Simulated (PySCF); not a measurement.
```xyz
4
charge 0, multiplicity 1
Li    1.1507    0.1369    0.5137
Al   -1.1987   -0.1713   -0.5804
F     0.2183   -1.1987   -0.0498
H    -0.1012    1.1962    0.0635
```

What structure does this define?

The molecule is AlFHLi. This geometry has Cs symmetry. All atoms lie on one plane. Coordination: 1 Li bent; 1 Al bent; 1 F bent.

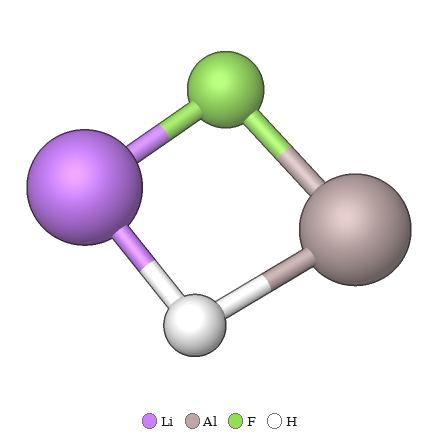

(Drawn from a calculation with PySCF.)

Timing: the PBE-D4/def2-TZVPP run behind this (4 atoms in its input) took 6.2 s of wall time on 2 threads of Arm Neoverse V1. The host was shared with other jobs.
